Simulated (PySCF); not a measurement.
# CH₈B₂N₂: core binding energies at several levels of theory

Aim: compute the core binding energies of CH₈B₂N₂ (`BNBNC`) at several levels, and see how far they spread and what each costs.

Computed with PySCF 2.14.0, with density-fitted response routines of our own, on a single molecule in the gas phase. Atoms are numbered from 0 throughout.

## Step 1: The starting structure

13 atoms, charge 0, multiplicity 1; geometry from: GFN2-xTB. The atoms were then displaced at random by about 0.01 Å, so the start is not that level's minimum.

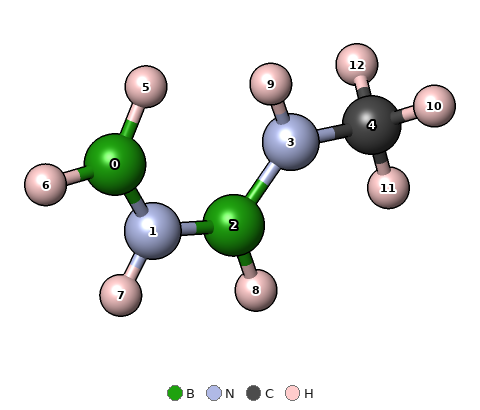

The starting geometry (boron green, nitrogen light blue, carbon dark grey, hydrogen pink), atoms numbered.

## Step 2: Geometry optimisation at PBE0-D3(BJ)/def2-SVP

Job settings and geometry (Å):

```
{"job": {"xc": "PBE0", "basis": "def2-SVP", "d3": "d3bj", "grid": 1, "shake": 0.01, "kind": "geom"}, "charge": 0, "multiplicity": 1}
B     -2.345090    -0.332670     0.017210
N     -1.348930    -0.430690    -0.927890
B      0.065610    -0.238750    -0.819240
N      0.696780     0.128530     0.390550
C      2.055510     0.349380     0.664880
H     -2.127020    -0.002740     1.119560
H     -3.465530    -0.513710    -0.313390
H     -1.616630    -0.684350    -1.861970
H      0.763940    -0.386330    -1.736760
H      0.069900     0.254610     1.211900
H      2.414150    -0.333890     1.454270
H      2.645390     0.199820    -0.224230
H      2.197750     1.390150     1.014780
```

The run is started by

```bash
> OMP_NUM_THREADS=1 python probes_run.py task.json out
```

This one command runs all jobs of the session in turn.

What it wrote:

```text
step   0  E = -201.82449687  max force = 0.051617
step   1  E = -201.83005072  max force = 0.008411
step   2  E = -201.83065435  max force = 0.004109
step   3  E = -201.83052647  max force = 0.009952
step   4  E = -201.83085403  max force = 0.004370
step   5  E = -201.83096622  max force = 0.001787
step   6  E = -201.83105816  max force = 0.000877
step   7  E = -201.83108269  max force = 0.000430
step   8  E = -201.83109740  max force = 0.000476
step   9  E = -201.83110659  max force = 0.000640
step  10  E = -201.83111431  max force = 0.000552
step  11  E = -201.83112369  max force = 0.000283
optimisation converged
```

It took 42 s on 1 thread of Arm Neoverse V2, shared host; peak memory 0.45 GiB.

Step by step: (the energy doesn't fall at every step)

```tsv
step	energy from step 0 (eV)	largest force component (eV/Å)
0	0.0000	2.6543
1	-0.1511	0.4325
2	-0.1676	0.2113
3	-0.1641	0.5118
4	-0.1730	0.2247
5	-0.1760	0.0919
6	-0.1785	0.0451
7	-0.1792	0.0221
8	-0.1796	0.0245
9	-0.1799	0.0329
10	-0.1801	0.0284
11	-0.1803	0.0146
```

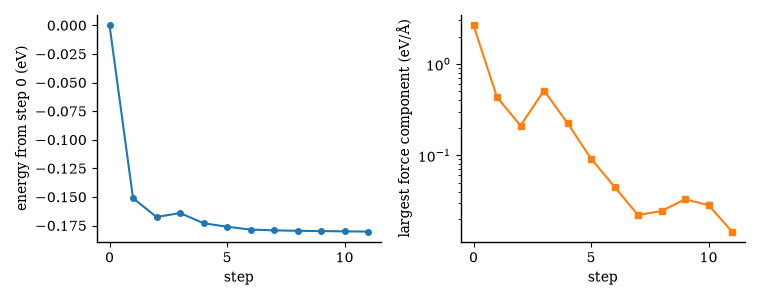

Energy and largest force along the relaxation.

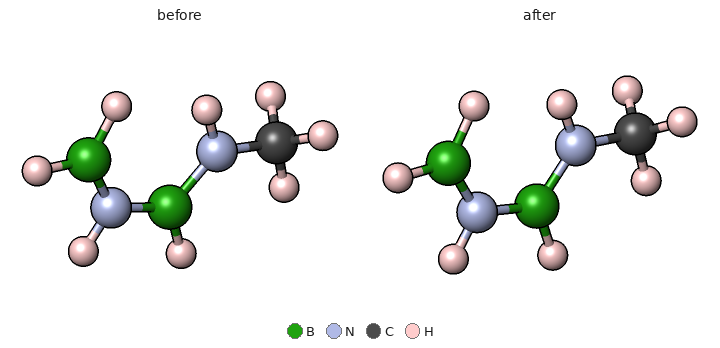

Before and after, at one scale.

Close pairs (by a distance rule), those that changed most:

```tsv
bond	before (Å)	after (Å)	change (Å)
B2–H8	1.162	1.212	+0.049
B0–H5	1.171	1.214	+0.042
N3–C4	1.404	1.438	+0.035
B0–H6	1.182	1.210	+0.028
N3–H9	1.041	1.015	-0.026
N1–B2	1.432	1.457	+0.025
B0–N1	1.377	1.401	+0.024
C4–H11	1.077	1.099	+0.021
```

The final coordinates are the input of the step that follows.

```tsv
at the end point	value
point group (found at 0.08 Å tolerance)	Cs
rotational constants (GHz, main isotopes)	16.484, 2.522, 2.218
dipole moment (D)	1.23
```

## Step 3: Core holes by ΔSCF: SCAN, X2C

Job settings and geometry (Å):

```
{"job": {"kind": "xps"}, "charge": 0, "multiplicity": 1}
B     -2.358056    -0.373020    -0.082411
N     -1.288651    -0.567558    -0.965571
B      0.130904    -0.309023    -0.766703
N      0.631657     0.192025     0.433018
C      2.008504     0.479083     0.733571
H     -2.152322     0.064829     1.030594
H     -3.486242    -0.642194    -0.427511
H     -1.522865    -0.933514    -1.881932
H      0.895833    -0.536016    -1.678760
H     -0.019497     0.378986     1.188600
H      2.383582    -0.121271     1.580733
H      2.631227     0.246662    -0.141277
H      2.166887     1.542578     0.983934
```

With the program's defaults for keys left out, this is: delta-SCF UKS SCAN, pcX-2 on the ionised atom, pcseg-1 elsewhere, spin-free X2C.

What it wrote:

```text
ground state, core basis on atom 0 (B), 141 functions
  cycle   1  E = -202.11056503  |g| = 4.96e-01
  cycle   2  E = -202.05297327  |g| = 6.99e-01
  cycle   3  E = -202.16999633  |g| = 1.08e-01
  cycle   4  E = -202.17303913  |g| = 2.30e-02
  cycle   5  E = -202.17316766  |g| = 8.11e-03
  cycle   6  E = -202.17317902  |g| = 4.88e-03
  cycle   7  E = -202.17318392  |g| = 1.28e-03
  cycle   8  E = -202.17318414  |g| = 3.95e-04
  E(ground) = -202.18580138 Eh
hole in B 1s of atom 0
  cycle   1  E = -194.57551024  |g| = 1.16e+00
  cycle   2  E = -192.85819951  |g| = 1.83e+00
  cycle   3  E = -194.73247235  |g| = 6.64e-01
  cycle   4  E = -194.94732536  |g| = 2.87e-01
  cycle   5  E = -194.97602718  |g| = 1.59e-01
  cycle   6  E = -194.98754039  |g| = 6.90e-02
  cycle   7  E = -194.99020941  |g| = 3.22e-02
  cycle   8  E = -194.99115958  |g| = 1.53e-02
  cycle   9  E = -194.99181544  |g| = 1.47e-02
  cycle  10  E = -194.99223747  |g| = 5.34e-03
  cycle  11  E = -194.99234180  |g| = 2.92e-03
  cycle  12  E = -194.99235388  |g| = 1.41e-03
  cycle  13  E = -194.99235642  |g| = 7.17e-04
  cycle  14  E = -194.99235710  |g| = 5.91e-04
  cycle  15  E = -194.99235759  |g| = 1.49e-04
  E(ion) = -195.00473195 Eh   <S^2> = 1.0417   hole on atom = 1.000   binding energy = 195.407 eV
ground state, core basis on atom 1 (N), 141 functions
  cycle   1  E = -202.19204813  |g| = 7.17e-02
  cycle   2  E = -202.19204203  |g| = 9.98e-03
  cycle   3  E = -202.19200489  |g| = 1.56e-02
  cycle   4  E = -202.19206889  |g| = 2.50e-03
  cycle   5  E = -202.19207018  |g| = 2.18e-04
  E(ground) = -202.20175801 Eh
hole in N 1s of atom 1
  cycle   1  E = -186.61404416  |g| = 1.86e+00
  cycle   2  E = -185.99815781  |g| = 2.05e+00
  cycle   3  E = -187.24056356  |g| = 4.41e-01
  cycle   4  E = -187.25143547  |g| = 3.64e-01
  cycle   5  E = -187.31621760  |g| = 5.32e-02
  cycle   6  E = -187.31750860  |g| = 1.30e-02
  cycle   7  E = -187.31758454  |g| = 5.18e-03
  cycle   8  E = -187.31759852  |g| = 1.63e-03
  cycle   9  E = -187.31759949  |g| = 5.82e-04
  cycle  10  E = -187.31760000  |g| = 1.59e-04
  E(ion) = -187.32640852 Eh   <S^2> = 0.7653   hole on atom = 1.000   binding energy = 404.779 eV
ground state, core basis on atom 2 (B), 141 functions
  cycle   1  E = -202.17461303  |g| = 4.99e-02
  cycle   2  E = -202.17456393  |g| = 2.82e-02
  cycle   3  E = -202.17469334  |g| = 1.66e-02
  cycle   4  E = -202.17475637  |g| = 4.57e-03
  cycle   5  E = -202.17476204  |g| = 6.96e-04
  cycle   6  E = -202.17476185  |g| = 2.32e-04
  E(ground) = -202.18726580 Eh
hole in B 1s of atom 2
  cycle   1  E = -194.57338181  |g| = 1.17e+00
  cycle   2  E = -193.58165903  |g| = 1.70e+00
  cycle   3  E = -194.86030184  |g| = 4.62e-01
  cycle   4  E = -194.89869618  |g| = 4.03e-01
  cycle   5  E = -194.97766045  |g| = 8.60e-02
  cycle   6  E = -194.98129749  |g| = 2.77e-02
  cycle   7  E = -194.98183045  |g| = 1.36e-02
  cycle   8  E = -194.98202113  |g| = 8.46e-03
  cycle   9  E = -194.98212975  |g| = 6.13e-03
  cycle  10  E = -194.98222507  |g| = 2.77e-03
  cycle  11  E = -194.98223399  |g| = 1.03e-03
  cycle  12  E = -194.98223427  |g| = 4.74e-04
  E(ion) = -194.99486339 Eh   <S^2> = 0.8255   hole on atom = 1.000   binding energy = 195.715 eV
ground state, core basis on atom 3 (N), 141 functions
  cycle   1  E = -202.19279495  |g| = 7.23e-02
  cycle   2  E = -202.19278334  |g| = 1.37e-02
  cycle   3  E = -202.19272817  |g| = 2.12e-02
  cycle   4  E = -202.19282007  |g| = 2.68e-03
  cycle   5  E = -202.19282175  |g| = 3.19e-04
  E(ground) = -202.20229347 Eh
hole in N 1s of atom 3
  cycle   1  E = -186.60879768  |g| = 1.87e+00
  cycle   2  E = -185.83334909  |g| = 2.14e+00
  cycle   3  E = -187.24262107  |g| = 4.24e-01
  cycle   4  E = -187.28244395  |g| = 2.55e-01
  cycle   5  E = -187.31261322  |g| = 6.99e-02
  cycle   6  E = -187.31463232  |g| = 1.43e-02
  cycle   7  E = -187.31474227  |g| = 4.95e-03
  cycle   8  E = -187.31475751  |g| = 1.21e-03
  cycle   9  E = -187.31475819  |g| = 4.82e-04
  E(ion) = -187.32289673 Eh   <S^2> = 0.7645   hole on atom = 1.000   binding energy = 404.889 eV
ground state, core basis on atom 4 (C), 141 functions
  cycle   1  E = -202.18037126  |g| = 5.62e-02
  cycle   2  E = -202.18035621  |g| = 1.40e-02
  cycle   3  E = -202.18033350  |g| = 1.74e-02
  cycle   4  E = -202.18039936  |g| = 1.61e-03
  cycle   5  E = -202.18040030  |g| = 1.86e-04
  E(ground) = -202.19113560 Eh
hole in C 1s of atom 4
  cycle   1  E = -190.90729731  |g| = 1.50e+00
  cycle   2  E = -189.47440642  |g| = 2.04e+00
  cycle   3  E = -191.27735012  |g| = 5.80e-01
  cycle   4  E = -191.41052513  |g| = 3.34e-01
  cycle   5  E = -191.45519829  |g| = 8.20e-02
  cycle   6  E = -191.45758203  |g| = 3.05e-02
  cycle   7  E = -191.45801986  |g| = 1.41e-02
  cycle   8  E = -191.45811736  |g| = 6.69e-03
  cycle   9  E = -191.45814655  |g| = 2.30e-03
  cycle  10  E = -191.45815161  |g| = 1.19e-03
  cycle  11  E = -191.45815284  |g| = 3.62e-04
  E(ion) = -191.46770602 Eh   <S^2> = 0.7699   hole on atom = 1.000   binding energy = 291.799 eV
```

It took 30 s on 1 thread of Arm Neoverse V2, shared host; peak memory 0.48 GiB.

Binding energies by hole, beside the orbital energy of the ground state; the difference holds orbital relaxation and, for a density functional, its self-interaction error:

```tsv
hole	stands for	environment	ΔSCF (eV)	−ε (eV)	⟨S²⟩
B1s on B0	B0	boron bonded to N, 2 H	195.41 (doubtful)	179.8	1.042
N1s on N1	N1	nitrogen bonded to 2 B, H	404.78	385.7	0.765
B1s on B2	B2	boron bonded to 2 N, H	195.72	179.9	0.825
N1s on N3	N3	nitrogen bonded to C, B, H	404.89	385.9	0.764
C1s on C4	C4	methyl carbon bonded to N	291.80	274.4	0.770
```

Doubtful: the ion did not converge, its hole moved, or its ⟨S²⟩ is well above 0.75.

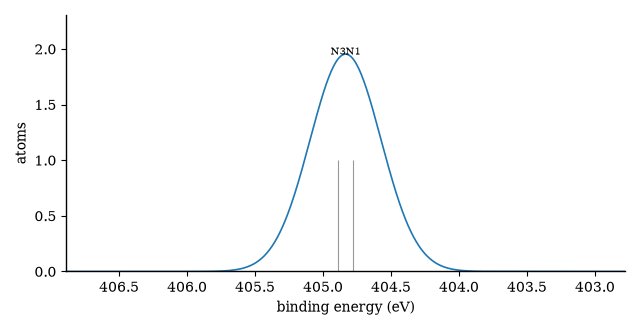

The N1s photoelectron lines, weighted by the number of atoms. Lines are broadened to a width of 0.60 eV (Gaussian).

## Step 4: Core holes by ΔSCF: B3LYP, X2C

The job, as its differences from that of step 3:

```diff
@@ -1,2 +1,2 @@
-{"job": {"kind": "xps"}, "charge": 0, "multiplicity": 1}
+{"job": {"kind": "xps", "xc": "B3LYP"}, "charge": 0, "multiplicity": 1}
 B     -2.358056    -0.373020    -0.082411
```

With the program's defaults for keys left out, this is: delta-SCF UKS B3LYP, pcX-2 on the ionised atom, pcseg-1 elsewhere, spin-free X2C.

What it wrote:

```text
ground state, core basis on atom 0 (B), 141 functions
  cycle   1  E = -202.25826378  |g| = 4.21e-01
  cycle   2  E = -202.23201750  |g| = 5.56e-01
  cycle   3  E = -202.30141389  |g| = 7.53e-02
  cycle   4  E = -202.30273851  |g| = 1.87e-02
  cycle   5  E = -202.30282120  |g| = 6.40e-03
  cycle   6  E = -202.30282909  |g| = 2.70e-03
  cycle   7  E = -202.30283106  |g| = 5.00e-04
  E(ground) = -202.30255139 Eh
hole in B 1s of atom 0
  cycle   1  E = -194.69021062  |g| = 1.16e+00
  cycle   2  E = -193.12295148  |g| = 1.77e+00
  cycle   3  E = -194.87356956  |g| = 6.47e-01
  cycle   4  E = -195.07393549  |g| = 2.49e-01
  cycle   5  E = -195.09803057  |g| = 1.31e-01
  cycle   6  E = -195.10496530  |g| = 5.13e-02
  cycle   7  E = -195.10618468  |g| = 1.99e-02
  cycle   8  E = -195.10644627  |g| = 7.33e-03
  cycle   9  E = -195.10659993  |g| = 3.98e-03
  cycle  10  E = -195.10671980  |g| = 2.47e-03
  cycle  11  E = -195.10675863  |g| = 1.44e-03
  cycle  12  E = -195.10676157  |g| = 6.35e-04
  cycle  13  E = -195.10676210  |g| = 1.36e-04
  E(ion) = -195.10651536 Eh   <S^2> = 0.8363   hole on atom = 1.000   binding energy = 195.814 eV
ground state, core basis on atom 1 (N), 141 functions
  cycle   1  E = -202.31763165  |g| = 5.35e-02
  cycle   2  E = -202.31755043  |g| = 2.72e-02
  cycle   3  E = -202.31756293  |g| = 2.65e-02
  cycle   4  E = -202.31770514  |g| = 2.45e-03
  cycle   5  E = -202.31770693  |g| = 3.98e-04
  E(ground) = -202.31767699 Eh
hole in N 1s of atom 1
  cycle   1  E = -186.74948082  |g| = 1.87e+00
  cycle   2  E = -186.27579928  |g| = 1.99e+00
  cycle   3  E = -187.40411252  |g| = 3.38e-01
  cycle   4  E = -187.41990741  |g| = 2.43e-01
  cycle   5  E = -187.44637418  |g| = 3.36e-02
  cycle   6  E = -187.44682223  |g| = 5.65e-03
  cycle   7  E = -187.44683824  |g| = 2.14e-03
  cycle   8  E = -187.44684081  |g| = 7.01e-04
  cycle   9  E = -187.44684130  |g| = 2.35e-04
  E(ion) = -187.44679877 Eh   <S^2> = 0.7586   hole on atom = 1.000   binding energy = 404.657 eV
ground state, core basis on atom 2 (B), 141 functions
  cycle   1  E = -202.30422113  |g| = 3.69e-02
  cycle   2  E = -202.30414768  |g| = 2.80e-02
  cycle   3  E = -202.30426288  |g| = 1.52e-02
  cycle   4  E = -202.30431063  |g| = 2.81e-03
  cycle   5  E = -202.30431207  |g| = 5.24e-04
  cycle   6  E = -202.30431315  |g| = 1.26e-04
  E(ground) = -202.30408634 Eh
hole in B 1s of atom 2
  cycle   1  E = -194.68692098  |g| = 1.18e+00
  cycle   2  E = -194.03250403  |g| = 1.53e+00
  cycle   3  E = -195.01307916  |g| = 4.13e-01
  cycle   4  E = -195.06002411  |g| = 2.94e-01
  cycle   5  E = -195.09838827  |g| = 6.08e-02
  cycle   6  E = -195.09996117  |g| = 2.13e-02
  cycle   7  E = -195.10017968  |g| = 5.50e-03
  cycle   8  E = -195.10020213  |g| = 2.31e-03
  cycle   9  E = -195.10021338  |g| = 1.20e-03
  cycle  10  E = -195.10021955  |g| = 5.86e-04
  cycle  11  E = -195.10022030  |g| = 1.85e-04
  E(ion) = -195.10002151 Eh   <S^2> = 0.7684   hole on atom = 1.000   binding energy = 196.033 eV
ground state, core basis on atom 3 (N), 141 functions
  cycle   1  E = -202.31847571  |g| = 5.37e-02
  cycle   2  E = -202.31840888  |g| = 2.60e-02
  cycle   3  E = -202.31842116  |g| = 2.53e-02
  cycle   4  E = -202.31854972  |g| = 2.59e-03
  cycle   5  E = -202.31855141  |g| = 4.34e-04
  E(ground) = -202.31841831 Eh
hole in N 1s of atom 3
  cycle   1  E = -186.74457539  |g| = 1.88e+00
  cycle   2  E = -186.19989240  |g| = 2.04e+00
  cycle   3  E = -187.40479299  |g| = 3.21e-01
  cycle   4  E = -187.43009223  |g| = 1.69e-01
  cycle   5  E = -187.44220883  |g| = 4.02e-02
  cycle   6  E = -187.44284231  |g| = 5.99e-03
  cycle   7  E = -187.44286195  |g| = 1.95e-03
  cycle   8  E = -187.44286490  |g| = 5.48e-04
  cycle   9  E = -187.44286451  |g| = 2.03e-04
  E(ion) = -187.44281844 Eh   <S^2> = 0.7584   hole on atom = 1.000   binding energy = 404.786 eV
ground state, core basis on atom 4 (C), 141 functions
  cycle   1  E = -202.30768483  |g| = 4.41e-02
  cycle   2  E = -202.30763349  |g| = 2.42e-02
  cycle   3  E = -202.30768732  |g| = 1.81e-02
  cycle   4  E = -202.30775250  |g| = 3.50e-03
  cycle   5  E = -202.30775608  |g| = 2.68e-04
  E(ground) = -202.30743343 Eh
hole in C 1s of atom 4
  cycle   1  E = -191.03750157  |g| = 1.51e+00
  cycle   2  E = -190.61216142  |g| = 1.67e+00
  cycle   3  E = -191.55410711  |g| = 2.61e-01
  cycle   4  E = -191.57725140  |g| = 9.66e-02
  cycle   5  E = -191.58107980  |g| = 2.90e-02
  cycle   6  E = -191.58142918  |g| = 6.75e-03
  cycle   7  E = -191.58145049  |g| = 2.78e-03
  cycle   8  E = -191.58145523  |g| = 1.29e-03
  cycle   9  E = -191.58145636  |g| = 3.99e-04
  E(ion) = -191.58118293 Eh   <S^2> = 0.7599   hole on atom = 1.000   binding energy = 291.876 eV
```

Run time: 30 s. Hardware: 1 thread of Arm Neoverse V2, shared host; peak memory 0.55 GiB.

Binding energies by hole, beside the orbital energy of the ground state; the difference holds orbital relaxation and, for a density functional, its self-interaction error:

```tsv
hole	stands for	environment	ΔSCF (eV)	−ε (eV)	⟨S²⟩
B1s on B0	B0	boron bonded to N, 2 H	195.81	183.4	0.836
N1s on N1	N1	nitrogen bonded to 2 B, H	404.66	389.5	0.759
B1s on B2	B2	boron bonded to 2 N, H	196.03	183.6	0.768
N1s on N3	N3	nitrogen bonded to C, B, H	404.79	389.7	0.758
C1s on C4	C4	methyl carbon bonded to N	291.88	277.8	0.760
```

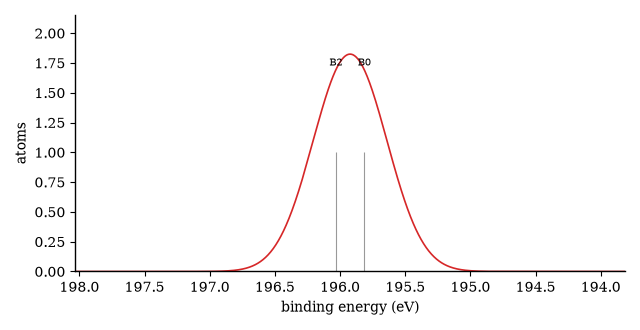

The B1s photoelectron lines, weighted by the number of atoms. Lines are broadened to a width of 0.60 eV (Gaussian).

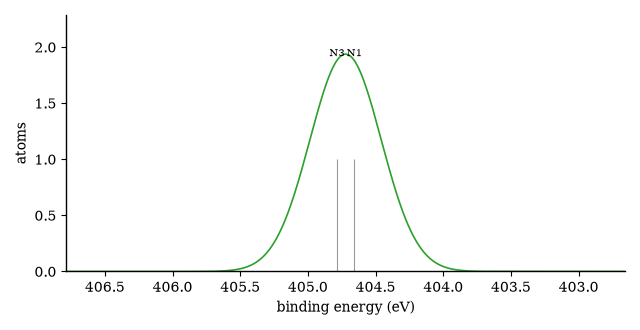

The N1s photoelectron lines, weighted by the number of atoms. Lines are broadened to a width of 0.60 eV (Gaussian).

(Part 1 of 3 ends here.)
